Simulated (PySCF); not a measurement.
Input file:

```
{"job": {"kind": "uv", "xc": "PBE0", "basis": "def2-SVPD", "nstates": 6, "ntriplets": 2}, "charge": 0, "multiplicity": 1}
C      2.158874     0.993043    -0.234748
O      1.728223    -0.342634    -0.367659
C      0.589278    -0.617084     0.376691
C     -0.310598    -1.701284    -0.100456
C     -0.766546    -0.266786    -0.198363
Si    -2.129489     0.414028     0.898740
Cl    -1.807919     2.392720     1.134200
H      2.437553     1.215334     0.802261
H      3.029261     1.103879    -0.877868
H      1.378277     1.696846    -0.545446
H      0.728974    -0.493761     1.451222
H     -0.032566    -2.202424    -1.014352
H     -0.769453    -2.343561     0.635095
H     -0.716172     0.138132    -1.203942
H     -3.436901     0.233416     0.272179
H     -2.088395    -0.210919     2.219343
```

Command:

```sh
OMP_NUM_THREADS=1 python probes_run.py task.json out
```

Geometry: GFN2-xTB.

These are results of PBE0/def2-SVPD, SCF density, gas phase (PySCF), not measurements.

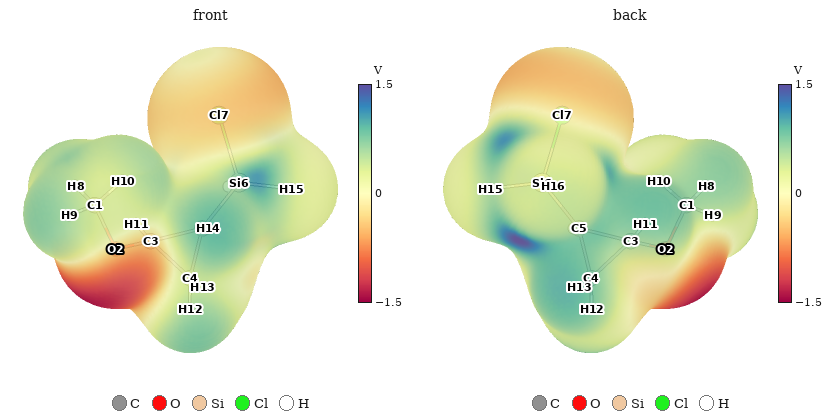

C4H9ClOSi. The electrostatic potential painted on the density surface at 0.002 e/bohr³, seen from the front and from behind; the colour scale runs from red (negative) to blue (positive).

Which sites attract a positive test charge, and which a negative one?

A positive charge is drawn to the negative regions and a negative charge to the positive ones. The most negative region (about −1.4 V, or −32 kcal/mol for a unit charge) lies over O2, the most positive (about +1.4 V, or +32 kcal/mol for a unit charge) over Si6. O2 is a likely acceptor of a hydrogen bond.

How polar is the molecule by this calculation?

Its dipole moment is 0.69 D.

A run of the TDDFT PBE0/def2-SVPD calculation behind this (16 atoms in its input) took 45 s on one thread of Arm Neoverse V2, with a peak memory of 0.92 GiB. The host was shared with other jobs.
